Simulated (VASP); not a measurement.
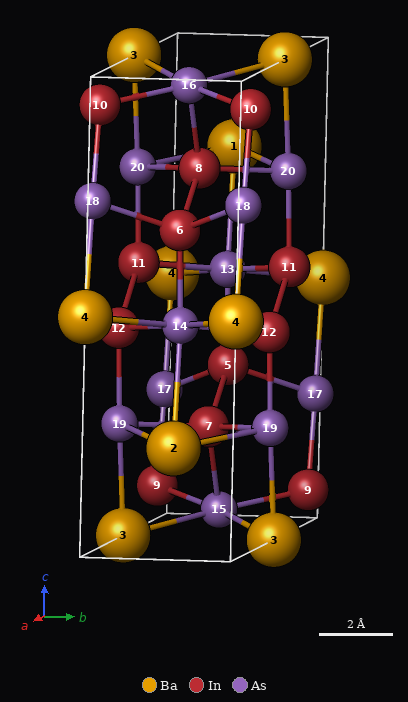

Fig. 1: The input geometry (ball-and-stick view of the cell of the calculation, seen slightly off an axis; atoms are numbered from 1 in the order of the input). An atom can appear more than once, as a periodic image.

# BaIn2As2: geometry relaxation (part 1 of 5)

The run: geometry relaxation of BaIn2As2 (P2/m, 20 atoms in the cell). Method and program: Kohn-Sham DFT of a periodic cell, PBEsol, VASP PAW PBE potentials, recommended, no spin polarisation (VASP 6.6.1).

INCAR:
```
SYSTEM = BaIn2As2
PREC = Accurate
ENCUT = 600
EDIFF = 1E-6
ISMEAR = 0
SIGMA = 0.03
LREAL = .FALSE.
LASPH = .TRUE.
NELM = 80
ALGO = Normal
ISIF = 3
LWAVE = .FALSE.
LCHARG = .FALSE.
GGA = PS
IBRION = 2
NSW = 90
EDIFFG = -0.01
```

KPOINTS:
```
regular mesh
0
G
  4 6 2
  0 0 0
```

POSCAR:
```
BaIn2As2
1.0
   10.2746000000      0.0000000000      0.0000000000
    0.0000000000      4.3005000000      0.0000000000
   -1.2937670400      0.0000000000     13.2687750700
Ba In As
4 8 8
Direct
    0.1856900000      0.5000000000      0.7856800000
    0.8143100000      0.5000000000      0.2143200000
    0.5000000000      0.0000000000      0.0000000000
    0.0000000000      0.0000000000      0.5000000000
    0.2022300000      0.5000000000      0.3326300000
    0.7977700000      0.5000000000      0.6673700000
    0.4123000000      0.5000000000      0.2231200000
    0.5877000000      0.5000000000      0.7768800000
    0.1154900000      0.0000000000      0.0687500000
    0.8845100000      0.0000000000      0.9312500000
    0.3937200000      0.0000000000      0.5581000000
    0.6062800000      0.0000000000      0.4419000000
    0.2336000000      0.5000000000      0.5343200000
    0.7664000000      0.5000000000      0.4656800000
    0.2697000000      0.5000000000      0.0373000000
    0.7303000000      0.5000000000      0.9627000000
    0.0560900000      0.0000000000      0.2635600000
    0.9439100000      0.0000000000      0.7364400000
    0.5720900000      0.0000000000      0.2392300000
    0.4279100000      0.0000000000      0.7607700000
```

Launch command:
```bash
cat potpaw_PBE.64/Ba_sv/POTCAR potpaw_PBE.64/In_d/POTCAR potpaw_PBE.64/As/POTCAR > POTCAR
mpirun -np 8 vasp_std > vasp.out
```

OSZICAR:
```
N       E                     dE             d eps       ncg     rms          rms(c)
DAV:   1     0.217587123758E+04    0.21759E+04   -0.83075E+04  5376   0.193E+03
DAV:   2     0.342093971676E+03   -0.18338E+04   -0.17752E+04  5448   0.505E+02
DAV:   3    -0.493091670418E+02   -0.39140E+03   -0.37504E+03  6144   0.232E+02
DAV:   4    -0.870942928598E+02   -0.37785E+02   -0.37270E+02  7056   0.668E+01
DAV:   5    -0.888470286887E+02   -0.17527E+01   -0.17446E+01  8112   0.129E+01    0.145E+01
DAV:   6    -0.855006404101E+02    0.33464E+01   -0.76885E+00  7288   0.244E+01    0.815E+00
DAV:   7    -0.854350138521E+02    0.65627E-01   -0.43501E+00  7512   0.636E+00    0.260E+00
DAV:   8    -0.853867043333E+02    0.48310E-01   -0.47684E-01  7376   0.328E+00    0.201E+00
DAV:   9    -0.853902377265E+02   -0.35334E-02   -0.56815E-02  8552   0.982E-01    0.659E-01
DAV:  10    -0.853867844751E+02    0.34533E-02   -0.20031E-02  7296   0.829E-01    0.365E-01
DAV:  11    -0.853875022220E+02   -0.71775E-03   -0.39572E-03  7040   0.217E-01    0.198E-01
DAV:  12    -0.853874900020E+02    0.12220E-04   -0.37971E-04  7976   0.103E-01    0.716E-02
DAV:  13    -0.853875002993E+02   -0.10297E-04   -0.48547E-05  7952   0.246E-02    0.411E-02
DAV:  14    -0.853875024608E+02   -0.21615E-05   -0.89045E-06  5304   0.127E-02    0.179E-02
DAV:  15    -0.853875018015E+02    0.65929E-06   -0.33995E-06  5032   0.110E-02
   1 F= -.85387502E+02 E0= -.85387266E+02  d E =-.853875E+02
       N       E                     dE             d eps       ncg     rms          rms(c)
DAV:   1    -0.854146585223E+02   -0.27156E-01   -0.11346E+00  7712   0.590E+00    0.101E+00
DAV:   2    -0.853953118541E+02    0.19347E-01   -0.72019E-02  7600   0.187E+00    0.373E-01
DAV:   3    -0.853912338316E+02    0.40780E-02   -0.14875E-02  7776   0.747E-01    0.180E-01
DAV:   4    -0.853911918750E+02    0.41957E-04   -0.14151E-03  7872   0.172E-01    0.104E-01
DAV:   5    -0.853910985465E+02    0.93329E-04   -0.24947E-04  8384   0.107E-01    0.509E-02
DAV:   6    -0.853910856823E+02    0.12864E-04   -0.59349E-05  8352   0.357E-02    0.119E-02
DAV:   7    -0.853910854818E+02    0.20054E-06   -0.71562E-06  5680   0.192E-02
   2 F= -.85391085E+02 E0= -.85390785E+02  d E =-.358368E-02
       N       E                     dE             d eps       ncg     rms          rms(c)
DAV:   1    -0.853941832692E+02   -0.30976E-02   -0.13641E-01  7776   0.203E+00    0.351E-01
DAV:   2    -0.853918465297E+02    0.23367E-02   -0.85480E-03  7608   0.653E-01    0.129E-01
DAV:   3    -0.853913521340E+02    0.49440E-03   -0.17588E-03  7760   0.256E-01    0.624E-02
DAV:   4    -0.853913408977E+02    0.11236E-04   -0.16894E-04  7808   0.588E-02    0.362E-02
DAV:   5    -0.853913240286E+02    0.16869E-04   -0.29765E-05  8064   0.371E-02    0.173E-02
DAV:   6    -0.853913190037E+02    0.50249E-05   -0.76090E-06  6232   0.113E-02    0.368E-03
DAV:   7    -0.853913188299E+02    0.17378E-06   -0.73561E-07  3240   0.624E-03
   3 F= -.85391319E+02 E0= -.85391000E+02  d E =-.381703E-02
       N       E                     dE             d eps       ncg     rms          rms(c)
DAV:   1    -0.853978847478E+02   -0.65657E-02   -0.53660E-01  7808   0.269E+00    0.450E-01
DAV:   2    -0.853942199770E+02    0.36648E-02   -0.17224E-02  7488   0.912E-01    0.198E-01
DAV:   3    -0.853931482950E+02    0.10717E-02   -0.33240E-03  7600   0.342E-01    0.762E-02
DAV:   4    -0.853931297196E+02    0.18575E-04   -0.56701E-04  7136   0.131E-01    0.375E-02
DAV:   5    -0.853931294054E+02    0.31422E-06   -0.63566E-05  7896   0.578E-02    0.214E-02
DAV:   6    -0.853931338153E+02   -0.44099E-05   -0.16100E-05  7168   0.266E-02    0.993E-03
DAV:   7    -0.853931350313E+02   -0.12161E-05   -0.31063E-06  4512   0.113E-02    0.260E-03
DAV:   8    -0.853931347896E+02    0.24178E-06   -0.44458E-07  3240   0.559E-03
   4 F= -.85393135E+02 E0= -.85392805E+02  d E =-.181596E-02
       N       E                     dE             d eps       ncg     rms          rms(c)
DAV:   1    -0.853972288498E+02   -0.40938E-02   -0.40138E-01  7800   0.233E+00    0.390E-01
DAV:   2    -0.853944804154E+02    0.27484E-02   -0.12852E-02  7472   0.790E-01    0.171E-01
DAV:   3    -0.853936797365E+02    0.80068E-03   -0.24882E-03  7608   0.296E-01    0.662E-02
DAV:   4    -0.853936677755E+02    0.11961E-04   -0.42474E-04  7144   0.113E-01    0.326E-02
DAV:   5    -0.853936682168E+02   -0.44132E-06   -0.47567E-05  7944   0.496E-02    0.187E-02
DAV:   6    -0.853936718924E+02   -0.36756E-05   -0.11724E-05  6784   0.229E-02    0.841E-03
DAV:   7    -0.853936729399E+02   -0.10475E-05   -0.22259E-06  4144   0.979E-03    0.214E-03
DAV:   8    -0.853936727238E+02    0.21607E-06   -0.38065E-07  3240   0.541E-03
   5 F= -.85393673E+02 E0= -.85393334E+02  d E =-.235389E-02
       N       E                     dE             d eps       ncg     rms          rms(c)
DAV:   1    -0.853937044996E+02   -0.31560E-04   -0.21433E-03  7888   0.172E-01    0.281E-02
DAV:   2    -0.853936887118E+02    0.15788E-04   -0.68069E-05  7472   0.577E-02    0.123E-02
DAV:   3    -0.853936847408E+02    0.39710E-05   -0.12988E-05  6688   0.218E-02    0.462E-03
DAV:   4    -0.853936855156E+02   -0.77483E-06   -0.20925E-06  3720   0.896E-03
   6 F= -.85393686E+02 E0= -.85393347E+02  d E =-.236669E-02
       N       E                     dE             d eps       ncg     rms          rms(c)
DAV:   1    -0.853945565071E+02   -0.87177E-03   -0.54937E-02  5632   0.734E-01    0.163E-01
DAV:   2    -0.853942372964E+02    0.31921E-03   -0.28267E-03  8000   0.304E-01    0.942E-02
DAV:   3    -0.853940038588E+02    0.23344E-03   -0.28030E-04  7624   0.772E-02    0.438E-02
DAV:   4    -0.853939558175E+02    0.48041E-04   -0.11387E-04  7368   0.504E-02    0.185E-02
DAV:   5    -0.853939563025E+02   -0.48498E-06   -0.25884E-05  6728   0.242E-02    0.788E-03
DAV:   6    -0.853939560086E+02    0.29387E-06   -0.14043E-06  3328   0.786E-03
   7 F= -.85393956E+02 E0= -.85393614E+02  d E =-.270493E-03
       N       E                     dE             d eps       ncg     rms          rms(c)
DAV:   1    -0.853940924497E+02   -0.13615E-03   -0.11767E-02  5680   0.339E-01    0.756E-02
DAV:   2    -0.853940243469E+02    0.68103E-04   -0.60724E-04  7976   0.141E-01    0.432E-02
DAV:   3    -0.853939741661E+02    0.50181E-04   -0.60390E-05  7544   0.359E-02    0.201E-02
DAV:   4    -0.853939637355E+02    0.10431E-04   -0.22942E-05  6648   0.232E-02    0.847E-03
DAV:   5    -0.853939638225E+02   -0.87079E-07   -0.67085E-06  5344   0.120E-02
   8 F= -.85393964E+02 E0= -.85393620E+02  d E =-.278307E-03
       N       E                     dE             d eps       ncg     rms          rms(c)
DAV:   1    -0.853939818485E+02   -0.18113E-04   -0.11036E-03  5592   0.104E-01    0.231E-02
DAV:   2    -0.853939755483E+02    0.63002E-05   -0.58223E-05  8008   0.431E-02    0.141E-02
DAV:   3    -0.853939709444E+02    0.46038E-05   -0.43336E-06  5312   0.106E-02    0.664E-03
DAV:   4    -0.853939700210E+02    0.92340E-06   -0.38238E-06  4928   0.781E-03
   9 F= -.85393970E+02 E0= -.85393627E+02  d E =-.284505E-03
       N       E                     dE             d eps       ncg     rms          rms(c)
DAV:   1    -0.853940019815E+02   -0.31037E-04   -0.31221E-02  5560   0.452E-01    0.760E-02
DAV:   2    -0.853940900870E+02   -0.88105E-04   -0.14448E-03  8000   0.181E-01    0.347E-02
DAV:   3    -0.853940754933E+02    0.14594E-04   -0.32924E-05  7672   0.263E-02    0.233E-02
DAV:   4    -0.853940658802E+02    0.96130E-05   -0.10007E-05  6216   0.200E-02    0.508E-03
DAV:   5    -0.853940661171E+02   -0.23689E-06   -0.71082E-06  5536   0.113E-02
  10 F= -.85394066E+02 E0= -.85393720E+02  d E =-.960961E-04
```

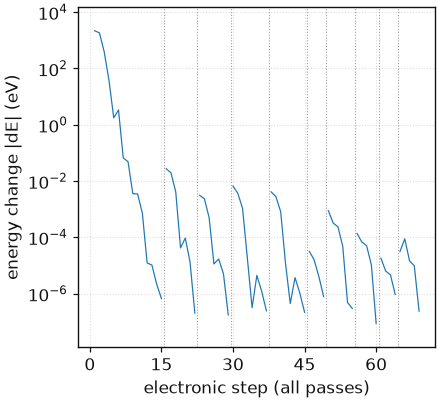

Fig. 2: Convergence of the self-consistent field: energy change |dE| against the electronic step. Each stretch between dotted lines is the SCF of one geometry step of a relaxation. The 10 ionic steps take 4 to 15 electronic steps each.

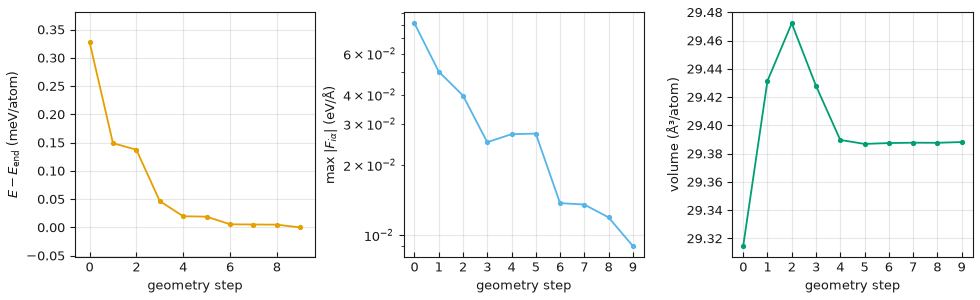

Fig. 3: Progress of the relaxation, step by step (steps are counted from 0). The largest moves relative to the cell, 0.014 Å, are those of In7 and In8. By element the largest moves are In 0.014 Å, As 0.011 Å, Ba 0.002 Å. After 9 geometry steps the energy has fallen by 0.3 meV per atom. Largest force component: 0.081 eV/Å at the start, 0.009 eV/Å at the end. (Atoms are counted from 1 in the order of the input.)

Parts of OUTCAR:
```
SYSTEM = BaIn2As2
   PREC = Accurate
   ENCUT = 600
   EDIFF = 1E-6
   ISMEAR = 0
   LREAL = .FALSE.
   LASPH = .TRUE.
   NELM = 80
   ISIF = 3
   GGA = PS
   IBRION = 2
   NSW = 90
   EDIFFG = -0.01

 ion  position               nearest neighbor table
   1  0.186  0.500  0.786-  18 3.30  18 3.30  20 3.33  20 3.33  15 3.38  13 3.43   6 4.14   8 4.14
                            10 4.37  10 4.37   4 4.62   4 4.62   3 4.63   3 4.63
   2  0.814  0.500  0.214-  17 3.30  17 3.30  19 3.33  19 3.33  16 3.38  14 3.43   5 4.14   7 4.14
                             9 4.37   9 4.37   4 4.62   4 4.62   3 4.63   3 4.63
   3  0.500  0.000  0.000-  19 3.20  20 3.20  15 3.27  16 3.27  15 3.27  16 3.27   7 3.85   8 3.85
                             7 3.85   8 3.85   9 4.14  10 4.14   1 4.63   2 4.63   1 4.63   2 4.63
   4  0.000  0.000  0.500-  13 3.22  14 3.22  13 3.22  14 3.22  17 3.26  18 3.26   5 3.85   6 3.85
                             5 3.85   6 3.85  11 4.04  12 4.04   1 4.62   2 4.62   1 4.62   2 4.62
   5  0.202  0.500  0.333-  13 2.68   7 2.72  17 2.73  17 2.73   4 3.85   4 3.85   2 4.14
   6  0.798  0.500  0.667-  14 2.68   8 2.72  18 2.73  18 2.73   4 3.85   4 3.85   1 4.14
   7  0.412  0.500  0.223-  19 2.70  19 2.70   5 2.72  15 2.75   3 3.85   3 3.85  12 4.00  12 4.00
                             2 4.14
   8  0.588  0.500  0.777-  20 2.70  20 2.70   6 2.72  16 2.75   3 3.85   3 3.85  11 4.00  11 4.00
                             1 4.14
   9  0.115  0.000  0.069-  17 2.72  15 2.73  15 2.73  10 2.85   3 4.14   2 4.37   2 4.37
  10  0.885  0.000  0.931-  18 2.72  16 2.73  16 2.73   9 2.85   3 4.14   1 4.37   1 4.37
  11  0.394  0.000  0.558-  20 2.69  13 2.71  13 2.71  12 2.80   8 4.00   8 4.00   4 4.04
  12  0.606  0.000  0.442-  19 2.69  14 2.71  14 2.71  11 2.80   7 4.00   7 4.00   4 4.04
  13  0.234  0.500  0.534-   5 2.68  11 2.71  11 2.71   4 3.22   4 3.22   1 3.43
  14  0.766  0.500  0.466-   6 2.68  12 2.71  12 2.71   4 3.22   4 3.22   2 3.43
  15  0.270  0.500  0.037-   9 2.73   9 2.73   7 2.75   3 3.27   3 3.27   1 3.38
  16  0.730  0.500  0.963-  10 2.73  10 2.73   8 2.75   3 3.27   3 3.27   2 3.38
  17  0.056  0.000  0.264-   9 2.72   5 2.73   5 2.73   4 3.26   2 3.30   2 3.30
  18  0.944  0.000  0.736-  10 2.72   6 2.73   6 2.73   4 3.26   1 3.30   1 3.30
  19  0.572  0.000  0.239-  12 2.69   7 2.70   7 2.70   3 3.20   2 3.33   2 3.33
  20  0.428  0.000  0.761-  11 2.69   8 2.70   8 2.70   3 3.20   1 3.33   1 3.33

  LATTYP: Found a simple monoclinic cell.
 ALAT       =    10.2746000000
 B/A-ratio  =     0.4185564402
 C/A-ratio  =     1.2975395640
 COS(beta)  =    -0.0970444159

  Lattice vectors:

 A1 = (  10.2746000000,   0.0000000000,   0.0000000000)
 A2 = (   0.0000000000,   4.3005000000,   0.0000000000)
 A3 = (  -1.2937670400,   0.0000000000,  13.2687750700)

Analysis of symmetry for initial positions (statically):
=====================================================================
 Subroutine PRICEL returns:
 Original cell was already a primitive cell.

 Routine SETGRP: Setting up the symmetry group for a
 simple monoclinic supercell.

 Subroutine GETGRP returns: Found  4 space group operations
 (whereof  4 operations were pure point group operations)
 out of a pool of  4 trial point group operations.

The static configuration has the point symmetry C_2h.

Analysis of symmetry for dynamics (positions and initial velocities):
=====================================================================
 Subroutine PRICEL returns:
 Original cell was already a primitive cell.

 Routine SETGRP: Setting up the symmetry group for a
 simple monoclinic supercell.

 Subroutine GETGRP returns: Found  4 space group operations
 (whereof  4 operations were pure point group operations)
 out of a pool of  4 trial point group operations.

The dynamic configuration has the point symmetry C_2h.

 Subroutine INISYM returns: Found  4 space group operations
 (whereof  4 operations are pure point group operations),
 and found     1 'primitive' translations

----------------------------------------------------------------------------------------

                                     Primitive cell

  volume of cell :     586.2930

  direct lattice vectors                    reciprocal lattice vectors
    10.274600000  0.000000000  0.000000000     0.097327390  0.000000000  0.009489871
     0.000000000  4.300500000  0.000000000     0.000000000  0.232531101  0.000000000
    -1.293767040  0.000000000 13.268775070     0.000000000  0.000000000  0.075364907

  length of vectors
    10.274600000  4.300500000 13.331700005     0.097788949  0.232531101  0.075364907

  position of ions in fractional coordinates (direct lattice)
     0.185690000  0.500000000  0.785680000
     0.814310000  0.500000000  0.214320000
     0.500000000  0.000000000  0.000000000
     0.000000000  0.000000000  0.500000000
     0.202230000  0.500000000  0.332630000
     0.797770000  0.500000000  0.667370000
     0.412300000  0.500000000  0.223120000
     0.587700000  0.500000000  0.776880000
     0.115490000  0.000000000  0.068750000
     0.884510000  0.000000000  0.931250000
     0.393720000  0.000000000  0.558100000
     0.606280000  0.000000000  0.441900000
     0.233600000  0.500000000  0.534320000
     0.766400000  0.500000000  0.465680000
     0.269700000  0.500000000  0.037300000
     0.730300000  0.500000000  0.962700000
     0.056090000  0.000000000  0.263560000
     0.943910000  0.000000000  0.736440000
     0.572090000  0.000000000  0.239230000
     0.427910000  0.000000000  0.760770000

  ion indices of the primitive-cell ions
   primitive index   ion index
                 1           1
                 2           2
                 3           3
                 4           4
                 5           5
                 6           6
                 7           7
                 8           8
                 9           9
                10          10
                11          11
                12          12
                13          13
                14          14
                15          15
                16          16
                17          17
                18          18
                19          19
                20          20
```

The PBEsol cell relaxation behind this (20 atoms in its input) took 56 min of wall time on 8 MPI ranks of Intel Xeon Platinum 8488C (Sapphire Rapids). The host was shared with other jobs.
